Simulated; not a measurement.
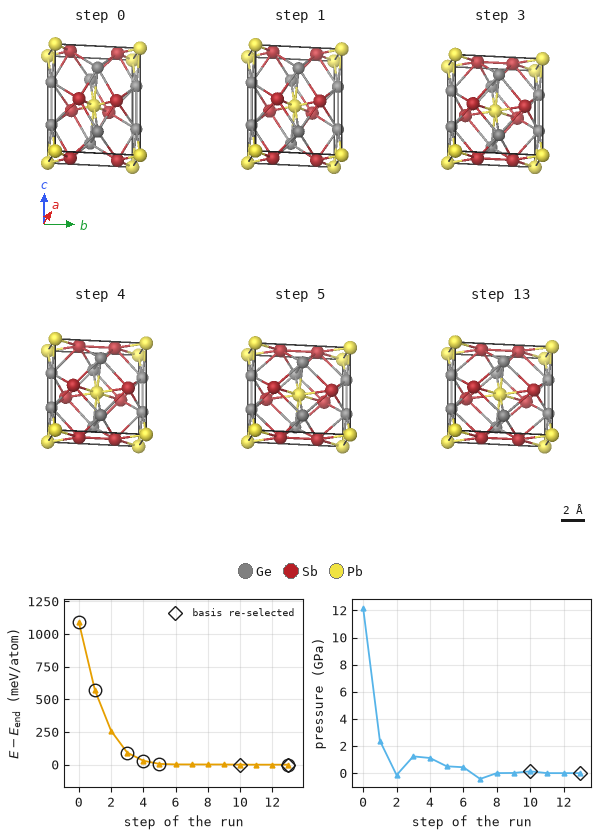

Frames of a relaxation of a crystal of Ge₂Sb₂Pb (built on the K2Te2Pd-71 type type), marked on the history of the run. The picture is a ball-and-stick view of the conventional cell (2 times the calculation's cell), seen from a free direction. Lengths and directions refer to the drawn axes.

Method: DFT, PBEsol, plane waves, PAW. Set-up: plane-wave cutoff 420 eV; k-point mesh 6 × 6 × 6; occupations fermi dirac; smearing width 0.03 eV; no spin polarisation; cell and atoms relaxed; force threshold 0.01 eV/Å; at most 120 steps.

> What happens along the run?

The energy falls by 1092 meV per atom in 11 accepted moves (13 points after the start). The largest force component goes from 7.1 to 0.003 eV/Å. Pressure: 12.19 GPa at the start and 0.00 GPa at the end. At 2 points the geometry stayed and the basis and grid were re-selected for the new cell (energy shift of 1.3 meV per atom at most each time). The largest moves relative to the cell, 0.76 Å, are those of Sb atoms. By element the largest moves are Sb 0.76 Å, Ge 0.07 Å. Pb stays in place. The volume changes by −7.3 %, with a 3.793 → 3.729 Å (−1.7 %), b 7.519 → 8.607 Å (+14.5 %), c 9.737 → 8.021 Å (−17.6 %). Among the contacts that change: Sb–Sb 4.199 → 3.286 Å, Ge–Ge 3.913 → 3.074 Å, Pb–Sb 2.521 → 3.249 Å, Ge–Sb 3.440 → 2.922 Å. Bond angles that change, for instance: Sb–Pb–Sb 97.6° → 70.0°, Sb–Pb–Sb 82.4° → 110.0°, Pb–Sb–Pb 97.6° → 70.0°. The space group stays Immm (No. 71). From step 0 to 1: Sb atoms move most (0.20 Å), volume +2.9 %, energy −522 meV per atom. From step 1 to 3: Sb atoms move most (0.39 Å), volume −9.2 %, energy −477 meV per atom. From step 3 to 4: Sb atoms move most (0.04 Å), volume −1.7 %, energy −62.6 meV per atom. From step 4 to 5: Ge atoms move most (0.05 Å), volume −1.1 %, energy −24.4 meV per atom. From step 5 to 13: Sb atoms move most (0.04 Å), volume +2.0 %, energy −5.7 meV per atom.

The PBEsol relaxation behind this (5 atoms in its input) took 75 s (wall time) on 2 threads of Arm Neoverse V2, with a peak memory of 0.61 GiB. Launch command: `dft run input.yaml --threads 2 --pin off --max-ram 2211MiB --backend cpu --events-out ev --progress --plain --runs-dir out`. The host was shared with other jobs. The program was a development build.
